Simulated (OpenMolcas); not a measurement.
**NSF₃: single-point calculation (part 1 of 3)**

- system: NSF₃
- method: CASPT2/ANO-S-VDZP (OpenMolcas 26.06)

The geometry comes from this level: GFN2-xTB.

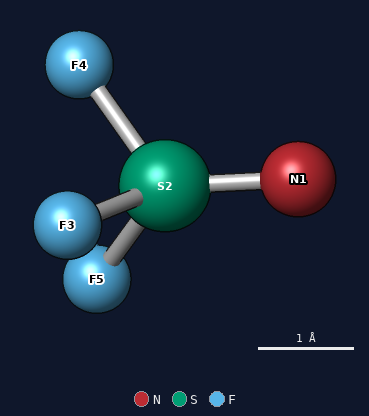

*The structure as given in the input (ball-and-stick view, seen at a tilt; atoms are numbered from 1 in the order of the input).*

### Results in brief

```json
{"quantity": "outcome", "value": "converged"}
{"quantity": "total energy", "value": "−751.111090 hartree"}
{"quantity": "CASSCF energy", "value": "−750.247671 hartree"}
{"quantity": "basis functions", "value": "74"}
{"quantity": "hardware", "value": "1 thread of Intel Xeon @ 2.50GHz (Skylake/Cascade Lake), 189 GiB of memory available, shared host"}
{"quantity": "wall time", "value": "13 s"}
{"quantity": "peak memory", "value": "0.081 GiB"}
```

### The input
```
* F3NS CASPT2

&GATEWAY
 XBAS
 N.ANO-S-VDZP
 S.ANO-S-VDZP
 F.ANO-S-VDZP
 End of Basis
 ZMAT
 N1
 S2 1 1.413887
 F3 2 1.622479 1 123.29316
 F4 2 1.62315 1 123.15876 3 119.94386
 F5 2 1.622271 1 123.34197 4 119.97307
 End of ZMAT
 RICD

&SEWARD

&RASSCF
 FileOrb=$CurrDir/step2.RasOrb
 Spin=1
 Nactel=4 0 0
 Inactive=23
 Ras2=4
 OrbListing=NoCore

&CASPT2
 IPEA=0
 Imaginary=0.2
```

Command:
```bash
export MOLCAS_MEM=1860
pymolcas step14.input > step14.log
```

### What the program printed
```
--- Start Module: gateway ---

                                              &GATEWAY

                       available to each process: 1.9 GB of memory, 1 thread

++    Symmetry information:
      ---------------------

                    Character Table for C1

                             E
                    a        1  x, y, xy, Rz, z, xz, Ry, yz, Rx, I
--

++    Basis set information:
      ----------------------

      Basis set label: N.ANO-S...3S2P1D.

      Electronic valence basis set:
      ------------------
      Associated Effective Charge   7.000000 au
      Associated Actual Charge      7.000000 au
      Nuclear Model: Point charge

      Shell  nPrim  nBasis  Cartesian Spherical Contaminant
         s      10       3        X
         p       6       2        X
         d       3       1                 X

      Basis set label: S.ANO-S...4S3P1D.

      Electronic valence basis set:
      ------------------
      Associated Effective Charge  16.000000 au
      Associated Actual Charge     16.000000 au
      Nuclear Model: Point charge

      Shell  nPrim  nBasis  Cartesian Spherical Contaminant
         s      13       4        X
         p      10       3        X
         d       4       1                 X

      Basis set label: F.ANO-S...3S2P1D.

      Electronic valence basis set:
      ------------------
      Associated Effective Charge   9.000000 au
      Associated Actual Charge      9.000000 au
      Nuclear Model: Point charge

      Shell  nPrim  nBasis  Cartesian Spherical Contaminant
         s      10       3        X
         p       6       2        X
         d       3       1                 X
--

++    Molecular structure info:
      -------------------------

                    ************************************************
                    **** Cartesian Coordinates / bohr, angstrom ****
                    ************************************************

     Center  Label                x              y              z                     x              y              z
        1      N1               0.000000       0.000000       0.000000              0.000000       0.000000       0.000000
        2      S2               0.000000       0.000000       2.671859              0.000000       0.000000       1.413887
        3      F3               2.562821       0.000000       4.354880              1.356186       0.000000       2.304503
        4      F4              -1.281732       2.225057       4.349557             -0.678263       1.177449       2.301686
        5      F5              -1.283743      -2.216082       4.356846             -0.679328      -1.172700       2.305544

                    ***************************************
                    *    InterNuclear Distances / bohr    *
                    ***************************************

               1 N1            2 S2            3 F3            4 F4            5 F5
    1 N1       0.000000
    2 S2       2.671859        0.000000
    3 F3       5.053022        3.066041        0.000000
    4 F4       5.050976        3.067309        4.442014        0.000000
    5 F5       5.053823        3.065648        4.439265        4.441145        0.000000

                    *******************************************
                    *    InterNuclear Distances / angstrom    *
                    *******************************************

               1 N1            2 S2            3 F3            4 F4            5 F5
    1 N1       0.000000
    2 S2       1.413887        0.000000
    3 F3       2.673944        1.622479        0.000000
    4 F4       2.672861        1.623150        2.350613        0.000000
    5 F5       2.674368        1.622271        2.349158        2.350153        0.000000
--

            Nuclear Potential Energy            274.92950526 au

--- Stop Module: gateway /rc=_RC_ALL_IS_WELL_ ---
--- Module gateway spent 1 second ---

--- Start Module: seward ---

                                              &SEWARD

                       available to each process: 1.9 GB of memory, 1 thread

               SEWARD will generate:
                  Multipole Moment integrals up to order  2
                  Kinetic Energy integrals
                  Nuclear Attraction integrals (point charge)
                  One-Electron Hamiltonian integrals
                  Velocity integrals
                  Orbital angular momentum around ( -0.0005   0.0017   3.2395 )
                  Velocity quadrupole around ( -0.0005   0.0017   3.2395 )
                  RI decomposed two-electron repulsion integrals stored Cholesky style
                   - acCD auxiliary basis
                   - CD Threshold:   1.00E-04

                   Integrals are discarded if absolute value <: 1.00E-14
                   Integral cutoff threshold is set to       <: 1.00E-16

            Nuclear Potential Energy            274.92950526 au

      Basis set specifications :
      Symmetry species         a
      Basis functions           74

--- Stop Module: seward /rc=_RC_ALL_IS_WELL_ ---
--- Module seward spent 2 seconds ---

--- Start Module: rasscf ---

                                              &RASSCF

                       available to each process: 1.9 GB of memory, 1 thread

      Header of the ONEINT file:
      --------------------------

      OrdInt status: non-squared

      Cartesian coordinates in angstrom:
      -----------------------------------------------------
      No.  Label        X            Y            Z
      -----------------------------------------------------
       1   N1         0.00000000   0.00000000   0.00000000
       2   S2         0.00000000   0.00000000   1.41388700
       3   F3         1.35618622   0.00000000   2.30450310
       4   F4        -0.67826331   1.17744936   2.30168642
       5   F5        -0.67932757  -1.17270006   2.30554378
      -----------------------------------------------------
      Nuclear repulsion energy =  274.92950526

++    Wave function specifications:
      -----------------------------

      Number of closed shell electrons          46
      Number of electrons in active shells       4
      Max number of holes in RAS1 space          0
      Max nr of electrons in RAS3 space          0
      Number of inactive orbitals               23
      Number of active orbitals                  4
      Number of secondary orbitals              47
      Spin quantum number                      0.0
      State symmetry                             1
--

++    Orbital specifications:
      -----------------------

      Symmetry species                           1
                                                 a
      Frozen orbitals                            0
      Inactive orbitals                         23
      Active orbitals                            4
      RAS1 orbitals                              0
      RAS2 orbitals                              4
      RAS3 orbitals                              0
      Secondary orbitals                        47
      Deleted orbitals                           0
      Number of basis functions                 74
--

++    CI expansion specifications:
      ----------------------------

      Number of CSFs                            20
      Number of spin combinations               21
      Number of determinants                    36
      Number of root(s) required                 1
      Root chosen for geometry opt.              1
      CI root used                               1

      highest root included in the CI            1
      max. size of the explicit Hamiltonian     20
--

++    Optimization specifications:
      ----------------------------

      RASSCF algorithm: LK RI/DF
      Maximum number of macro iterations       200
      Maximum number of SX iterations          100
      Threshold for RASSCF energy            1.000E-08
      Threshold for max MO rotation          1.000E-01
      Threshold for max BLB element          1.000E-04
      Level shift parameter                  5.000E-01
      Make Quasi-Newton update
--

      The MO-coefficients are taken from the file:
      step2.RasOrb
      Title: RASSCF average (pseudo-natural) orbitals

      Total molecular charge    0.00

      ************************************************************************************************************************
      *                                            Wave function control section                                             *
      ************************************************************************************************************************

                                         RASSCF iterations: Energy and convergence statistics
                                         ----------------------------------------------------

          iter iter root      energy       change     param      element    value   shift minimum  type update hh:mm:ss
 Nr of preliminary CI iterations:   1
        1   1    4    1  -750.24767076    0.00E+00  -1.38E-05   23  28 1  7.25E-06   0.00   0.00    SX    NO    0:00:00
        2   1    4    1  -750.24767076   -4.04E-10  -1.19E-05   24  37 1 -2.05E-06   0.00   0.00    SX    NO    0:00:00
        3   1    4    1  -750.24767076   -1.43E-10  -9.38E-06   23  28 1  2.88E-06   0.00   0.00    SX    NO    0:00:00
        4   1    3    1  -750.24767076   -1.10E-10  -7.92E-06   23  27 1 -1.14E-06   0.00   0.00    SX    NO    0:00:00
      Convergence after  4 iterations
        5   1    3    1  -750.24767076   -6.49E-11  -7.92E-06   23  27 1 -1.27E-06   0.00   0.00    SX    NO    0:00:00

      ************************************************************************************************************************
                                                      Wave function printout:
                       occupation of active orbitals, and spin coupling of open shells (u,d: Spin up or down)
      ************************************************************************************************************************

      Note: transformation to natural orbitals
      has been made, which may change the order of the CSFs.

      printout of CI-coefficients larger than  0.05 for root  1
      energy=    -750.247671
      conf/sym  1111     Coeff  Weight
             1  2200  -0.97445 0.94955
             6  2020   0.12194 0.01487
            10  udud  -0.11018 0.01214
            14  0202   0.11672 0.01362
            15  uudd  -0.08730 0.00762

      Natural orbitals and occupation numbers for root  1
      sym 1:   1.949473   1.947500   0.053016   0.050011

      ************************************************************************************************************************
      *                                                    Final results                                                     *
      ************************************************************************************************************************

++    Final optimization conditions:
      ------------------------------

      Average CI energy                            -750.24767076
      RASSCF energy for state  1                   -750.24767076
      Super-CI energy                                -0.00000000
      RASSCF energy change                           -0.00000000
      Max change in MO coefficients              -1.102E-05
      Max non-diagonal density matrix element    -7.925E-06
      Maximum BLB matrix element                 -1.270E-06
      (orbital pair  23,  27 in symmetry   1)
      Norm of electronic gradient            5.340E-06
--

      Final state energy(ies):
      ------------------------

::    RASSCF root number  1 Total energy:   -750.24767076

++    Molecular orbitals:
      -------------------

      Pseudonatural active orbitals and approximate occupation numbers

      Molecular orbitals for symmetry species 1: a

      Orbital                 1         2         3         4         5         6         7         8         9        10
      Energy           -92.3273  -26.3892  -26.3890  -26.3803  -15.6428   -9.2917   -6.9755   -6.9752   -6.9752   -1.7549
      Occ. No.           2.0000    2.0000    2.0000    2.0000    2.0000    2.0000    2.0000    2.0000    2.0000    2.0000
```
